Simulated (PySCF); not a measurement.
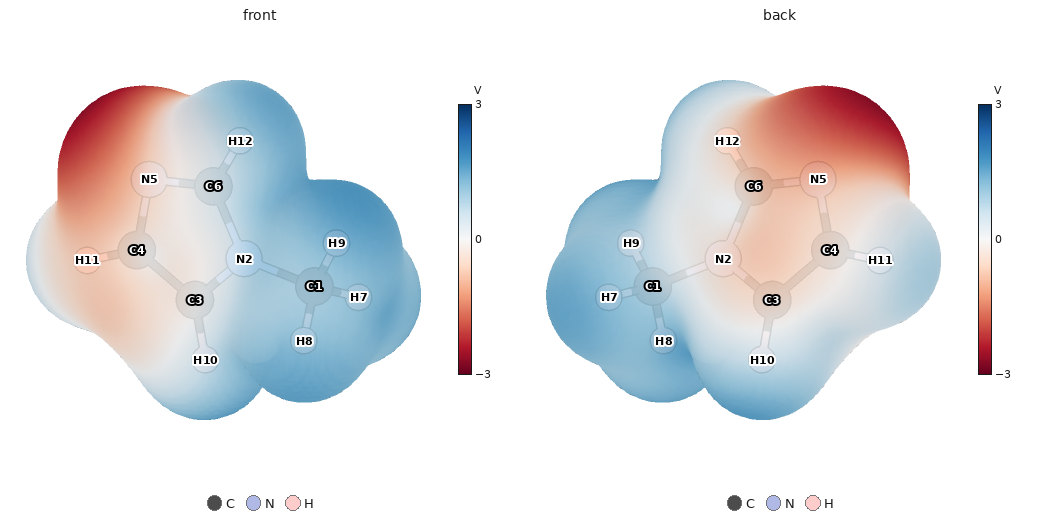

Figure 1: C$_{4}$H$_{6}$N$_{2}$. The electrostatic potential painted on the density surface at 0.004 e/bohr³, seen from the front and from behind; red is negative and blue positive.

Geometry: GFN2-xTB.

Computed with PySCF, PBE0/pcSseg-1, SCF density, gas phase, non-relativistic.

```json
{"atom": "C", "x (Å)": "-1.6511", "y (Å)": "-0.2214", "z (Å)": "0.1524"}
{"atom": "N", "x (Å)": "-0.2495", "y (Å)": "0.0463", "z (Å)": "0.0068"}
{"atom": "C", "x (Å)": "0.7516", "y (Å)": "-0.8833", "z (Å)": "-0.0376"}
{"atom": "C", "x (Å)": "1.9147", "y (Å)": "-0.1798", "z (Å)": "-0.1585"}
{"atom": "N", "x (Å)": "1.6505", "y (Å)": "1.1514", "z (Å)": "-0.1875"}
{"atom": "C", "x (Å)": "0.3548", "y (Å)": "1.2535", "z (Å)": "-0.0859"}
{"atom": "H", "x (Å)": "-1.8665", "y (Å)": "-0.6160", "z (Å)": "1.1489"}
{"atom": "H", "x (Å)": "-1.9778", "y (Å)": "-0.9533", "z (Å)": "-0.5890"}
{"atom": "H", "x (Å)": "-2.2103", "y (Å)": "0.7022", "z (Å)": "0.0104"}
{"atom": "H", "x (Å)": "0.5530", "y (Å)": "-1.9339", "z (Å)": "0.0172"}
{"atom": "H", "x (Å)": "2.9196", "y (Å)": "-0.5447", "z (Å)": "-0.2264"}
{"atom": "H", "x (Å)": "-0.1878", "y (Å)": "2.1782", "z (Å)": "-0.0769"}
```

**Which sites attract a positive test charge, and which a negative one?**

A positive charge is drawn to the negative regions and a negative charge to the positive ones. The most negative region (about −2.7 V) lies over N5, the most positive (about +1.7 V) over H9. N5 is a likely acceptor of a hydrogen bond.

**What dipole moment does the calculation give?**

Its dipole moment is 4.21 D.

Timing: the PBE0/pcSseg-1 NMR shielding run behind this (12 atoms in its input) needed 16 s of wall time on one thread (processor not recorded).
